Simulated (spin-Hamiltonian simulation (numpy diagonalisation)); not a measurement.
# Energy levels of Cu²⁺ in a magnetic field

Levels of a spin Hamiltonian for Cu²⁺ in a compressed octahedron with the field along x. Spin S = 1/2; g = 2.2262, 2.2838 and 2.0192 along x, y and z; A(⁶³Cu) = 8.27, 37.1 and 322 MHz along x, y and z.

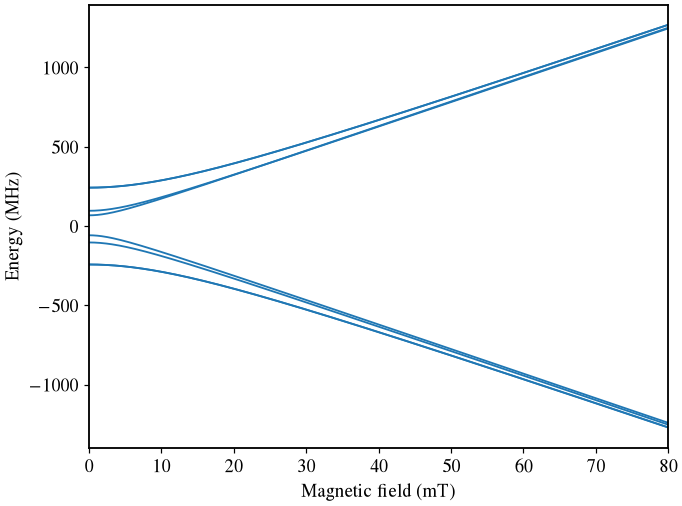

The diagram has 8 levels: 2S + 1 = 2 for the electron spin times 2I + 1 = 4 for the ⁶³Cu nucleus. At zero field they fall into six groups between 0 and 485 MHz above the lowest. The splitting comes from the hyperfine coupling alone. Towards strong fields the slopes approach ±g μ_B/2h = ±15.6 GHz/T.

Unless a measurement is named, the values are calculated.
